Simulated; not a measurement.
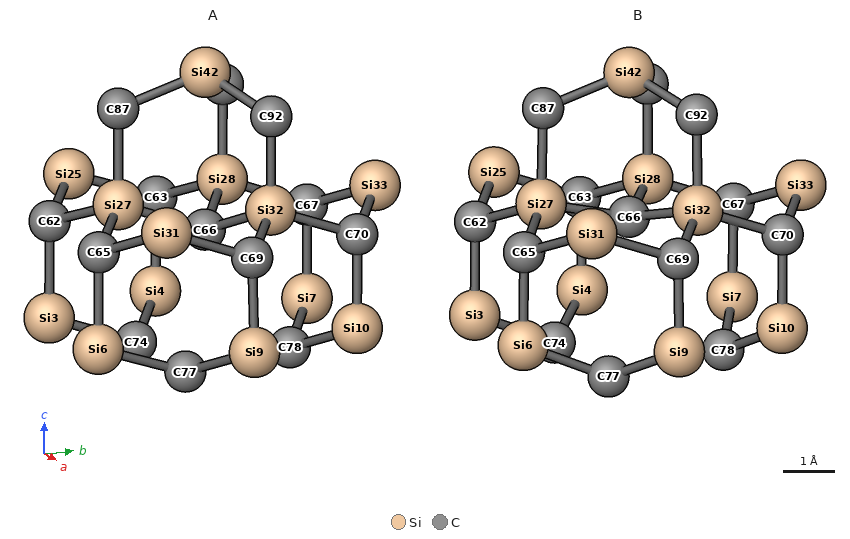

Two geometries of a defect cell of composition Si$_{47}$C$_{48}$ (cell charge +2), drawn at one scale. One is the start of a relaxation, the other its converged end. Style: ball-and-stick. Shown: the atoms within 4.2 Å of the atom that moves most (axes of the cell of the calculation (origin shifted)), slightly off an axis.

All numbers below come from DFT, PBEsol, PAW, plane waves. Settings: plane-wave cutoff 420 eV; k-point mesh 1 × 1 × 1; mesh shifted by (0.25, 0.25, 0.25); collinear spin; atoms relaxed in a fixed cell; force threshold 0.03 eV/Å; at most 80 steps.

**Which of the two is the end point?**

Structure B is the relaxed one. The largest move is that of a C atom, 0.25 Å along +c. By element the largest moves are C 0.25 Å, Si 0.08 Å. The cell stays as it was. Among the contacts that change: C–Si 1.939 → 1.842 Å, C–Si 1.950 → 1.873 Å, C–Si 1.927 → 1.865 Å, C–Si 1.840 → 1.887 Å. Among the angles between lasting bonds that change: C–Si–C 111.2° → 101.2°, C–Si–C 110.3° → 101.0°, C–Si–C 109.2° → 100.7°. After 5 geometry steps the energy has fallen by 2.030 eV per cell of the calculation. Largest force component: 2 eV/Å at the start, 0.018 eV/Å at the end. The program noted that the starting moments weren't kept. Cost: 11 s on 1 × NVIDIA GB300 Max-Q with 8 threads of Arm Neoverse-V2, peak memory 1.9 GiB.

Limits of the set-up: the cell is charged, on a uniform background, and energies carry no finite-size correction.
